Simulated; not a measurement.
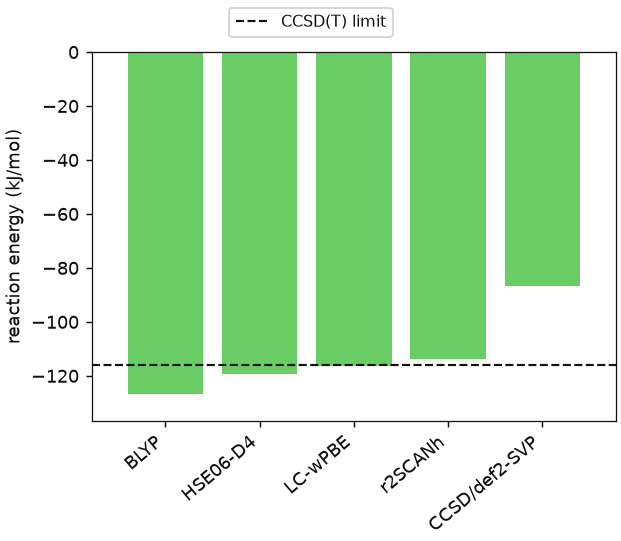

Electronic reaction energy of CH₅ClOSi (C[SiH](O)Cl) + HO ([OH]) [doublet] → CH₄ClOSi (C[Si](O)Cl) [doublet] + H₂O (O) (SMILES in brackets) at several levels (functionals in def2-TZVPP unless a basis is named), isolated molecules at PBE0-D4 triple-zeta geometries, minima by their frequencies, no zero-point or thermal terms. The line is frozen-core CCSD(T) at the basis limit (MP2 extrapolated from triple and quadruple zeta, plus CCSD(T) less MP2 in a smaller set). No dispersion term is added to BLYP, LC-wPBE and r2SCANh. The distance of CCSD/def2-SVP to the limit includes basis error. The limit lies 9.5 kJ/mol from CCSD(T)/def2-TZVPP, so the line itself is uncertain by a part of that.

**What range do the values span, the line included?**

From −126.5 kJ/mol (BLYP) to −86.6 kJ/mol (CCSD/def2-SVP).

**Which level comes closest to the line (CCSD(T) limit), and which misses most?**

Closest LC-wPBE (−116.4 kJ/mol), against −116.0 kJ/mol; farthest CCSD/def2-SVP (−86.6 kJ/mol).
